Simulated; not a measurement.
# 61Al₂O₃–39P₂O₅ (mol %) glass: how the network is joined

A 61Al₂O₃–39P₂O₅ (mol %) glass at 2.78 g/cm³. 104 atoms were melted at 4000 K with the pair potential of Pedone and co-workers (2006) and cooled to 300 K at 50 K/ps. After that the atoms were relaxed with PBE in the fixed cell. At this density PBE finds a pressure of 1.6 GPa: the cell would rather grow.

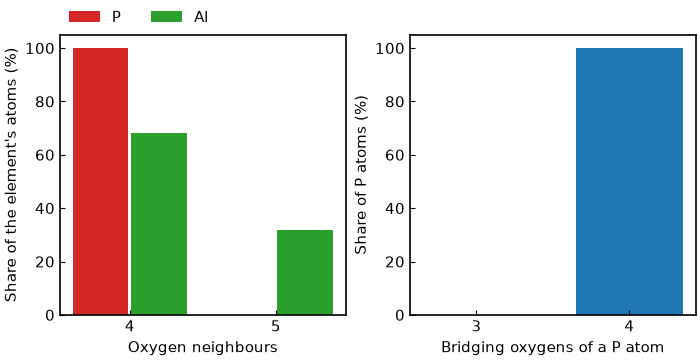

All 14 P atoms have four oxygen neighbours. Of the 22 Al atoms 15 have four oxygen neighbours and 7 have five. An oxygen bridges where it is bound to two or more P or Al atoms: all 68 oxygens do. On average a P atom has 4.00 bridging oxygens. Of the 93 pairs of neighbouring units (each a P or Al atom with its oxygens), 88 share a corner and 5 an edge.

Unless a measurement is named, the values are calculated.

The run (relaxation of atoms, PBE, Al11P7O34, 104 atoms, k-mesh 1×1×1, cutoff 420 eV) took 1.7 min on 4 threads of Intel Xeon Platinum 8259CL at 2.50GHz (Skylake/Cascade Lake), shared host.
